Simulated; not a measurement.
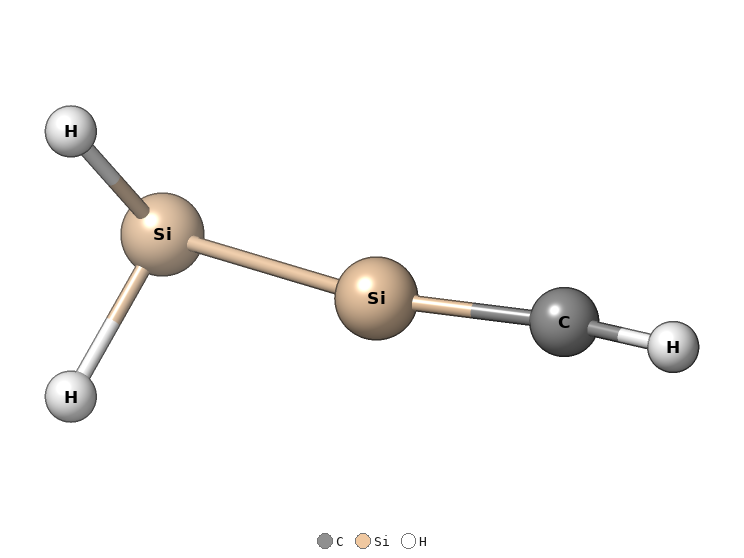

The species has charge −1 and is a spin singlet. The computed structure is the end point of a PBE0-D4/def2-TZVPD optimisation. No frequency run is at hand to confirm it as a minimum. Level of theory: RKS PBE0-D4/def2-TZVPPD.

**Give the HOMO energy (Kohn–Sham orbital) at this level.**

−1.10 eV.

Cost: the PBE0-D4/def2-TZVPPD run behind this (6 atoms in its input) took 1.2 s (wall time) on 2 threads of Intel Xeon 6975P-C. The host was shared, and the program was a development build.
